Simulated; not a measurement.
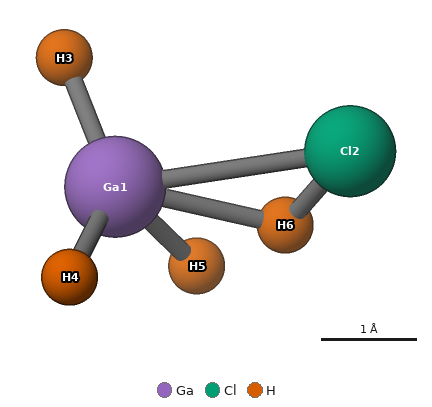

Figure 1. The structure as given in the input (ball-and-stick view, seen at a tilt; atoms are numbered from 1 in the order of the input). Sticks mark near contacts. Bond lengths as drawn: Cl–Ga 2.54 Å, Cl–H 1.48 Å and Ga–H 1.55 to 1.94 Å.

Run report: GaH4Cl, molecular dynamics (part 1 of 3)

The run: molecular dynamics of GaH4Cl. Method and program: RKS PBE0/def2-SVP.

It belongs to a series of runs on one base structure; here: dynamics from the highest image of the converged band. Figures and captions count atoms from 1; the log counts them from 0 in places.

**Log**
```
Engine: dft, x86_64-unknown-linux-gnu
Functional definition: PBE0
  parameter a = 0.25
  parameter kappa = 0.804
  parameter beta = 0.06672455060314922
  exchange = (1 - a)*pbe_x(kappa = kappa, mu = beta*pi^2/3) + a*exact_x
  correlation = pbe_c(beta = beta)
733 factors; integrals over basis functions are off by at most 3.1e-4 eV
mean field evaluation 1: about -64942.6588 eV, gradient 2.0e1 eV
mean field evaluation 2: about -64942.6527 eV, gradient 2.3e1 eV
mean field evaluation 4: about -64943.1987 eV, gradient 2.5e-1 eV
mean field evaluation 8: about -64943.1980 eV, gradient 1.2e-2 eV
mean field -64943.19797514 eV, -2386.6185055056 hartree, gradient 5.8e-5 eV, S^2 0.000000; 0 other end points of the search recorded, 0 dependent functions left out
the calculation of the forces begins
reference -64943.19800160 eV, -2386.6185064783 hartree; 26, 26 occupied and 44, 44 virtual orbitals, 733 factors
md step     0: t =     0.00 fs  T =   300.0 K  F+E_penalty+E_count = -64943.19797514 eV  E_kin = 0.155112 eV  conserved = -64943.04286314 eV  (22 SCF iters)
these checks for a lower state are left out or cut short: starts, cluster_reference, orbital_swaps, neighbouring_geometries, increment
733 factors; integrals over basis functions are off by at most 3.1e-4 eV
mean field evaluation 16: about -64943.1965 eV, gradient 2.6e-2 eV
mean field -64943.19651780 eV, -2386.6184519495 hartree, gradient 4.1e-5 eV, S^2 0.000000; 0 other end points of the search recorded, 0 dependent functions left out
the calculation of the forces begins
reference -64943.19654427 eV, -2386.6184529223 hartree; 26, 26 occupied and 44, 44 virtual orbitals, 733 factors
md step     1: t =     0.50 fs  T =   297.2 K  F+E_penalty+E_count = -64943.19651780 eV  E_kin = 0.153656 eV  conserved = -64943.04286194 eV  (24 SCF iters)
[... from here on the SCF iterations and repeated set-up lines of each step are left out, up to the last step ...]
md step     2: t =     1.00 fs  T =   289.1 K  F+E_penalty+E_count = -64943.19232098 eV  E_kin = 0.149473 eV  conserved = -64943.04284767 eV  (23 SCF iters)
md step     3: t =     1.50 fs  T =   276.2 K  F+E_penalty+E_count = -64943.18563467 eV  E_kin = 0.142813 eV  conserved = -64943.04282163 eV  (23 SCF iters)
md step     4: t =     2.00 fs  T =   259.4 K  F+E_penalty+E_count = -64943.17689140 eV  E_kin = 0.134105 eV  conserved = -64943.04278669 eV  (23 SCF iters)
md step     5: t =     2.50 fs  T =   239.7 K  F+E_penalty+E_count = -64943.16666178 eV  E_kin = 0.123915 eV  conserved = -64943.04274670 eV  (24 SCF iters)
md step     6: t =     3.00 fs  T =   218.3 K  F+E_penalty+E_count = -64943.15559365 eV  E_kin = 0.112888 eV  conserved = -64943.04270603 eV  (24 SCF iters)
md step     7: t =     3.50 fs  T =   196.6 K  F+E_penalty+E_count = -64943.14434256 eV  E_kin = 0.101674 eV  conserved = -64943.04266900 eV  (25 SCF iters)
md step     8: t =     4.00 fs  T =   175.7 K  F+E_penalty+E_count = -64943.13350366 eV  E_kin = 0.090865 eV  conserved = -64943.04263910 eV  (25 SCF iters)
md step     9: t =     4.50 fs  T =   156.5 K  F+E_penalty+E_count = -64943.12355531 eV  E_kin = 0.080936 eV  conserved = -64943.04261897 eV  (25 SCF iters)
md step    10: t =     5.00 fs  T =   139.7 K  F+E_penalty+E_count = -64943.11482075 eV  E_kin = 0.072211 eV  conserved = -64943.04260938 eV  (22 SCF iters)
md step    11: t =     5.50 fs  T =   125.4 K  F+E_penalty+E_count = -64943.10745430 eV  E_kin = 0.064845 eV  conserved = -64943.04260976 eV  (22 SCF iters)
md step    12: t =     6.00 fs  T =   113.8 K  F+E_penalty+E_count = -64943.10145077 eV  E_kin = 0.058833 eV  conserved = -64943.04261823 eV  (21 SCF iters)
md step    13: t =     6.50 fs  T =   104.5 K  F+E_penalty+E_count = -64943.09667517 eV  E_kin = 0.054043 eV  conserved = -64943.04263204 eV  (21 SCF iters)
md step    14: t =     7.00 fs  T =    97.2 K  F+E_penalty+E_count = -64943.09290645 eV  E_kin = 0.050258 eV  conserved = -64943.04264804 eV  (21 SCF iters)
md step    15: t =     7.50 fs  T =    91.3 K  F+E_penalty+E_count = -64943.08988775 eV  E_kin = 0.047225 eV  conserved = -64943.04266313 eV  (21 SCF iters)
md step    16: t =     8.00 fs  T =    86.5 K  F+E_penalty+E_count = -64943.08737566 eV  E_kin = 0.044701 eV  conserved = -64943.04267462 eV  (21 SCF iters)
md step    17: t =     8.50 fs  T =    82.2 K  F+E_penalty+E_count = -64943.08518241 eV  E_kin = 0.042501 eV  conserved = -64943.04268094 eV  (22 SCF iters)
md step    18: t =     9.00 fs  T =    78.4 K  F+E_penalty+E_count = -64943.08320457 eV  E_kin = 0.040523 eV  conserved = -64943.04268115 eV  (22 SCF iters)
md step    19: t =     9.50 fs  T =    75.0 K  F+E_penalty+E_count = -64943.08143710 eV  E_kin = 0.038762 eV  conserved = -64943.04267524 eV  (24 SCF iters)
md step    20: t =    10.00 fs  T =    72.2 K  F+E_penalty+E_count = -64943.07997063 eV  E_kin = 0.037306 eV  conserved = -64943.04266456 eV  (22 SCF iters)
md step    21: t =    10.50 fs  T =    70.2 K  F+E_penalty+E_count = -64943.07897141 eV  E_kin = 0.036320 eV  conserved = -64943.04265121 eV  (22 SCF iters)
md step    22: t =    11.00 fs  T =    69.6 K  F+E_penalty+E_count = -64943.07864825 eV  E_kin = 0.036010 eV  conserved = -64943.04263783 eV  (22 SCF iters)
md step    23: t =    11.50 fs  T =    70.8 K  F+E_penalty+E_count = -64943.07921031 eV  E_kin = 0.036583 eV  conserved = -64943.04262719 eV  (22 SCF iters)
md step    24: t =    12.00 fs  T =    73.9 K  F+E_penalty+E_count = -64943.08082280 eV  E_kin = 0.038201 eV  conserved = -64943.04262223 eV  (22 SCF iters)
md step    25: t =    12.50 fs  T =    79.2 K  F+E_penalty+E_count = -64943.08356563 eV  E_kin = 0.040941 eV  conserved = -64943.04262414 eV  (22 SCF iters)
md step    26: t =    13.00 fs  T =    86.6 K  F+E_penalty+E_count = -64943.08740745 eV  E_kin = 0.044774 eV  conserved = -64943.04263380 eV  (22 SCF iters)
md step    27: t =    13.50 fs  T =    95.8 K  F+E_penalty+E_count = -64943.09219464 eV  E_kin = 0.049544 eV  conserved = -64943.04265055 eV  (22 SCF iters)
md step    28: t =    14.00 fs  T =   106.4 K  F+E_penalty+E_count = -64943.09766191 eV  E_kin = 0.054990 eV  conserved = -64943.04267221 eV  (22 SCF iters)
md step    29: t =    14.50 fs  T =   117.5 K  F+E_penalty+E_count = -64943.10346354 eV  E_kin = 0.060767 eV  conserved = -64943.04269644 eV  (22 SCF iters)
md step    30: t =    15.00 fs  T =   128.6 K  F+E_penalty+E_count = -64943.10921714 eV  E_kin = 0.066498 eV  conserved = -64943.04271959 eV  (22 SCF iters)
md step    31: t =    15.50 fs  T =   138.9 K  F+E_penalty+E_count = -64943.11455762 eV  E_kin = 0.071819 eV  conserved = -64943.04273824 eV  (24 SCF iters)
md step    32: t =    16.00 fs  T =   147.8 K  F+E_penalty+E_count = -64943.11918968 eV  E_kin = 0.076440 eV  conserved = -64943.04274993 eV  (24 SCF iters)
md step    33: t =    16.50 fs  T =   155.1 K  F+E_penalty+E_count = -64943.12292980 eV  E_kin = 0.080177 eV  conserved = -64943.04275296 eV  (25 SCF iters)
md step    34: t =    17.00 fs  T =   160.5 K  F+E_penalty+E_count = -64943.12573269 eV  E_kin = 0.082986 eV  conserved = -64943.04274677 eV  (25 SCF iters)
md step    35: t =    17.50 fs  T =   164.3 K  F+E_penalty+E_count = -64943.12769711 eV  E_kin = 0.084965 eV  conserved = -64943.04273231 eV  (25 SCF iters)
md step    36: t =    18.00 fs  T =   167.0 K  F+E_penalty+E_count = -64943.12904989 eV  E_kin = 0.086338 eV  conserved = -64943.04271238 eV  (25 SCF iters)
md step    37: t =    18.50 fs  T =   169.1 K  F+E_penalty+E_count = -64943.13010835 eV  E_kin = 0.087419 eV  conserved = -64943.04268970 eV  (25 SCF iters)
md step    38: t =    19.00 fs  T =   171.3 K  F+E_penalty+E_count = -64943.13123159 eV  E_kin = 0.088564 eV  conserved = -64943.04266799 eV  (22 SCF iters)
md step    39: t =    19.50 fs  T =   174.3 K  F+E_penalty+E_count = -64943.13276346 eV  E_kin = 0.090113 eV  conserved = -64943.04265049 eV  (22 SCF iters)
md step    40: t =    20.00 fs  T =   178.6 K  F+E_penalty+E_count = -64943.13498033 eV  E_kin = 0.092340 eV  conserved = -64943.04264000 eV  (23 SCF iters)
md step    41: t =    20.50 fs  T =   184.5 K  F+E_penalty+E_count = -64943.13804996 eV  E_kin = 0.095412 eV  conserved = -64943.04263782 eV  (21 SCF iters)
md step    42: t =    21.00 fs  T =   192.2 K  F+E_penalty+E_count = -64943.14201023 eV  E_kin = 0.099366 eV  conserved = -64943.04264382 eV  (22 SCF iters)
md step    43: t =    21.50 fs  T =   201.4 K  F+E_penalty+E_count = -64943.14676958 eV  E_kin = 0.104113 eV  conserved = -64943.04265672 eV  (23 SCF iters)
md step    44: t =    22.00 fs  T =   211.7 K  F+E_penalty+E_count = -64943.15212764 eV  E_kin = 0.109453 eV  conserved = -64943.04267422 eV  (24 SCF iters)
md step    45: t =    22.50 fs  T =   222.6 K  F+E_penalty+E_count = -64943.15781143 eV  E_kin = 0.115118 eV  conserved = -64943.04269347 eV  (23 SCF iters)
md step    46: t =    23.00 fs  T =   233.7 K  F+E_penalty+E_count = -64943.16352005 eV  E_kin = 0.120808 eV  conserved = -64943.04271167 eV  (24 SCF iters)
md step    47: t =    23.50 fs  T =   244.2 K  F+E_penalty+E_count = -64943.16896985 eV  E_kin = 0.126243 eV  conserved = -64943.04272639 eV  (24 SCF iters)
md step    48: t =    24.00 fs  T =   253.7 K  F+E_penalty+E_count = -64943.17393372 eV  E_kin = 0.131198 eV  conserved = -64943.04273582 eV  (23 SCF iters)
md step    49: t =    24.50 fs  T =   262.1 K  F+E_penalty+E_count = -64943.17827030 eV  E_kin = 0.135531 eV  conserved = -64943.04273935 eV  (23 SCF iters)
md step    50: t =    25.00 fs  T =   269.2 K  F+E_penalty+E_count = -64943.18193901 eV  E_kin = 0.139202 eV  conserved = -64943.04273669 eV  (24 SCF iters)
md step    51: t =    25.50 fs  T =   275.2 K  F+E_penalty+E_count = -64943.18500350 eV  E_kin = 0.142275 eV  conserved = -64943.04272880 eV  (23 SCF iters)
md step    52: t =    26.00 fs  T =   280.3 K  F+E_penalty+E_count = -64943.18762061 eV  E_kin = 0.144904 eV  conserved = -64943.04271644 eV  (23 SCF iters)
md step    53: t =    26.50 fs  T =   284.9 K  F+E_penalty+E_count = -64943.19002207 eV  E_kin = 0.147320 eV  conserved = -64943.04270168 eV  (23 SCF iters)
md step    54: t =    27.00 fs  T =   289.7 K  F+E_penalty+E_count = -64943.19248718 eV  E_kin = 0.149801 eV  conserved = -64943.04268631 eV  (23 SCF iters)
md step    55: t =    27.50 fs  T =   295.2 K  F+E_penalty+E_count = -64943.19531538 eV  E_kin = 0.152644 eV  conserved = -64943.04267169 eV  (23 SCF iters)
md step    56: t =    28.00 fs  T =   302.0 K  F+E_penalty+E_count = -64943.19880310 eV  E_kin = 0.156144 eV  conserved = -64943.04265868 eV  (23 SCF iters)
md step    57: t =    28.50 fs  T =   310.6 K  F+E_penalty+E_count = -64943.20323013 eV  E_kin = 0.160583 eV  conserved = -64943.04264701 eV  (23 SCF iters)
md step    58: t =    29.00 fs  T =   321.5 K  F+E_penalty+E_count = -64943.20885935 eV  E_kin = 0.166224 eV  conserved = -64943.04263565 eV  (23 SCF iters)
md step    59: t =    29.50 fs  T =   335.2 K  F+E_penalty+E_count = -64943.21594687 eV  E_kin = 0.173323 eV  conserved = -64943.04262349 eV  (22 SCF iters)
md step    60: t =    30.00 fs  T =   352.3 K  F+E_penalty+E_count = -64943.22475280 eV  E_kin = 0.182143 eV  conserved = -64943.04261028 eV  (22 SCF iters)
md step    61: t =    30.50 fs  T =   373.2 K  F+E_penalty+E_count = -64943.23553691 eV  E_kin = 0.192939 eV  conserved = -64943.04259794 eV  (23 SCF iters)
md step    62: t =    31.00 fs  T =   398.3 K  F+E_penalty+E_count = -64943.24852347 eV  E_kin = 0.205933 eV  conserved = -64943.04259095 eV  (23 SCF iters)
md step    63: t =    31.50 fs  T =   427.9 K  F+E_penalty+E_count = -64943.26383223 eV  E_kin = 0.221238 eV  conserved = -64943.04259469 eV  (23 SCF iters)
md step    64: t =    32.00 fs  T =   461.8 K  F+E_penalty+E_count = -64943.28139842 eV  E_kin = 0.238785 eV  conserved = -64943.04261305 eV  (23 SCF iters)
md step    65: t =    32.50 fs  T =   499.5 K  F+E_penalty+E_count = -64943.30092310 eV  E_kin = 0.258278 eV  conserved = -64943.04264468 eV  (23 SCF iters)
md step    66: t =    33.00 fs  T =   540.0 K  F+E_penalty+E_count = -64943.32190225 eV  E_kin = 0.279221 eV  conserved = -64943.04268164 eV  (23 SCF iters)
md step    67: t =    33.50 fs  T =   582.2 K  F+E_penalty+E_count = -64943.34375236 eV  E_kin = 0.301041 eV  conserved = -64943.04271184 eV  (23 SCF iters)
md step    68: t =    34.00 fs  T =   625.2 K  F+E_penalty+E_count = -64943.36600071 eV  E_kin = 0.323278 eV  conserved = -64943.04272257 eV  (22 SCF iters)
md step    69: t =    34.50 fs  T =   668.7 K  F+E_penalty+E_count = -64943.38847491 eV  E_kin = 0.345768 eV  conserved = -64943.04270721 eV  (23 SCF iters)
md step    70: t =    35.00 fs  T =   713.2 K  F+E_penalty+E_count = -64943.41140967 eV  E_kin = 0.368742 eV  conserved = -64943.04266731 eV  (23 SCF iters)
md step    71: t =    35.50 fs  T =   759.7 K  F+E_penalty+E_count = -64943.43542414 eV  E_kin = 0.392811 eV  conserved = -64943.04261303 eV  (23 SCF iters)
md step    72: t =    36.00 fs  T =   810.0 K  F+E_penalty+E_count = -64943.46136072 eV  E_kin = 0.418798 eV  conserved = -64943.04256249 eV  (22 SCF iters)
md step    73: t =    36.50 fs  T =   865.5 K  F+E_penalty+E_count = -64943.49000958 eV  E_kin = 0.447473 eV  conserved = -64943.04253650 eV  (23 SCF iters)
md step    74: t =    37.00 fs  T =   926.9 K  F+E_penalty+E_count = -64943.52178222 eV  E_kin = 0.479227 eV  conserved = -64943.04255538 eV  (23 SCF iters)
md step    75: t =    37.50 fs  T =   993.7 K  F+E_penalty+E_count = -64943.55640922 eV  E_kin = 0.513778 eV  conserved = -64943.04263149 eV  (23 SCF iters)
md step    76: t =    38.00 fs  T =  1063.8 K  F+E_penalty+E_count = -64943.59277498 eV  E_kin = 0.550016 eV  conserved = -64943.04275892 eV  (23 SCF iters)
md step    77: t =    38.50 fs  T =  1133.6 K  F+E_penalty+E_count = -64943.62903052 eV  E_kin = 0.586124 eV  conserved = -64943.04290616 eV  (23 SCF iters)
md step    78: t =    39.00 fs  T =  1199.3 K  F+E_penalty+E_count = -64943.66309721 eV  E_kin = 0.620081 eV  conserved = -64943.04301636 eV  (22 SCF iters)
md step    79: t =    39.50 fs  T =  1258.1 K  F+E_penalty+E_count = -64943.69352752 eV  E_kin = 0.650498 eV  conserved = -64943.04302917 eV  (22 SCF iters)
md step    80: t =    40.00 fs  T =  1310.2 K  F+E_penalty+E_count = -64943.72036561 eV  E_kin = 0.677439 eV  conserved = -64943.04292649 eV  (22 SCF iters)
md step    81: t =    40.50 fs  T =  1358.8 K  F+E_penalty+E_count = -64943.74533512 eV  E_kin = 0.702564 eV  conserved = -64943.04277079 eV  (23 SCF iters)
md step    82: t =    41.00 fs  T =  1408.3 K  F+E_penalty+E_count = -64943.77084134 eV  E_kin = 0.728160 eV  conserved = -64943.04268129 eV  (23 SCF iters)
md step    83: t =    41.50 fs  T =  1461.1 K  F+E_penalty+E_count = -64943.79819631 eV  E_kin = 0.755457 eV  conserved = -64943.04273960 eV  (22 SCF iters)
md step    84: t =    42.00 fs  T =  1515.4 K  F+E_penalty+E_count = -64943.82645553 eV  E_kin = 0.783547 eV  conserved = -64943.04290876 eV  (23 SCF iters)
md step    85: t =    42.50 fs  T =  1566.5 K  F+E_penalty+E_count = -64943.85298981 eV  E_kin = 0.809927 eV  conserved = -64943.04306276 eV  (23 SCF iters)
md step    86: t =    43.00 fs  T =  1609.7 K  F+E_penalty+E_count = -64943.87535561 eV  E_kin = 0.832260 eV  conserved = -64943.04309608 eV  (22 SCF iters)
md step    87: t =    43.50 fs  T =  1643.8 K  F+E_penalty+E_count = -64943.89291610 eV  E_kin = 0.849924 eV  conserved = -64943.04299206 eV  (22 SCF iters)
md step    88: t =    44.00 fs  T =  1671.7 K  F+E_penalty+E_count = -64943.90715012 eV  E_kin = 0.864337 eV  conserved = -64943.04281268 eV  (22 SCF iters)
md step    89: t =    44.50 fs  T =  1698.3 K  F+E_penalty+E_count = -64943.92074327 eV  E_kin = 0.878096 eV  conserved = -64943.04264692 eV  (22 SCF iters)
md step    90: t =    45.00 fs  T =  1728.4 K  F+E_penalty+E_count = -64943.93620907 eV  E_kin = 0.893641 eV  conserved = -64943.04256771 eV  (22 SCF iters)
md step    91: t =    45.50 fs  T =  1764.1 K  F+E_penalty+E_count = -64943.95473035 eV  E_kin = 0.912121 eV  conserved = -64943.04260936 eV  (23 SCF iters)
md step    92: t =    46.00 fs  T =  1804.2 K  F+E_penalty+E_count = -64943.97561586 eV  E_kin = 0.932858 eV  conserved = -64943.04275748 eV  (23 SCF iters)
md step    93: t =    46.50 fs  T =  1844.4 K  F+E_penalty+E_count = -64943.99654908 eV  E_kin = 0.953603 eV  conserved = -64943.04294627 eV  (23 SCF iters)
md step    94: t =    47.00 fs  T =  1879.1 K  F+E_penalty+E_count = -64944.01464996 eV  E_kin = 0.971575 eV  conserved = -64943.04307486 eV  (23 SCF iters)
md step    95: t =    47.50 fs  T =  1905.1 K  F+E_penalty+E_count = -64944.02806339 eV  E_kin = 0.985016 eV  conserved = -64943.04304770 eV  (22 SCF iters)
```

Timing: the PBE0/def2-SVP dynamics run behind this (6 atoms in its input) needed 5.3 min on 2 threads of Intel Xeon Platinum 8259CL (Skylake/Cascade Lake), with a peak memory of 0.16 GiB. The command was `dft run input.yaml --threads 2 --pin off --max-ram 3072MiB --backend cpu --events-out ev --progress --plain --runs-dir out`. The host was shared, and the program was a development build.
